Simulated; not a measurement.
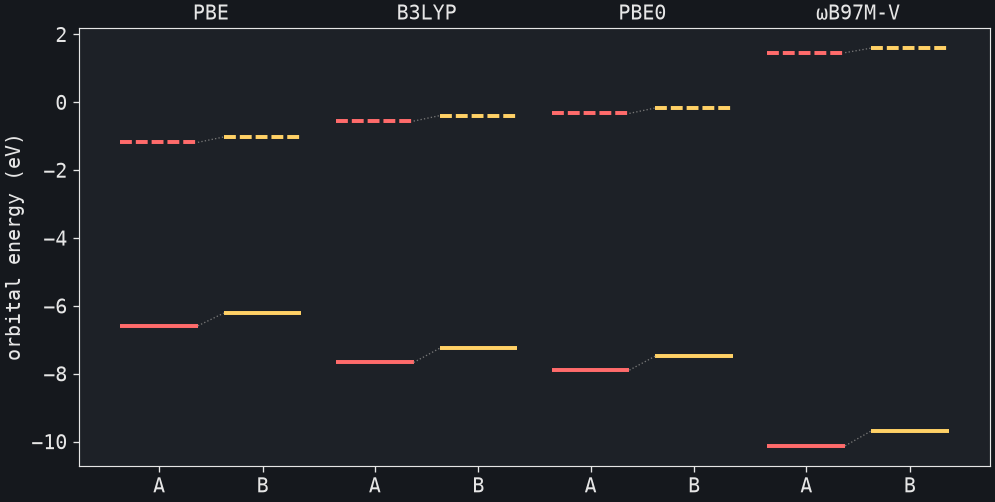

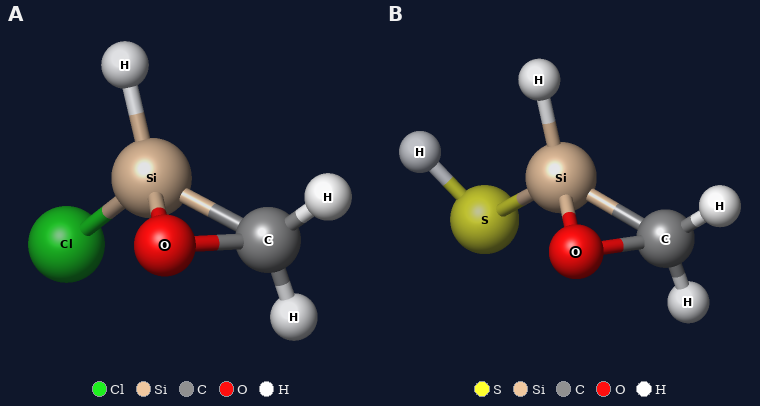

One change: A, CH₃ClOSi (SMILES Cl[Si@@H]1CO1), becomes B, CH₄OSSi (SMILES S[Si@@H]1CO1). Cl on Si is replaced by SH. HOMO (solid) and LUMO (dashed) computed in def2-TZVPP at PBE0-D4/def2-TZVP geometries, both minima by their frequencies, gas phase. Empty levels above zero depend strongly on the basis.

What does the change do to HOMO and LUMO?

Answer. PBE: the HOMO rises by 0.38 eV, the LUMO rises by 0.16 eV, and the separation goes from 5.41 to 5.19 eV. B3LYP: the HOMO rises by 0.42 eV, the LUMO rises by 0.16 eV, and the separation goes from 7.11 to 6.86 eV. PBE0: the HOMO rises by 0.41 eV, the LUMO rises by 0.16 eV, and the separation goes from 7.57 to 7.31 eV. ωB97M-V: the HOMO rises by 0.44 eV, the LUMO rises by 0.13 eV, and the separation goes from 11.59 to 11.28 eV.

Do the functionals agree on the effect?

Answer. They agree on the direction for both levels; the HOMO shift lies between 0.38 and 0.44 eV and the LUMO shift between 0.13 and 0.16 eV, while the separations themselves differ by up to 6.2 eV between functionals.
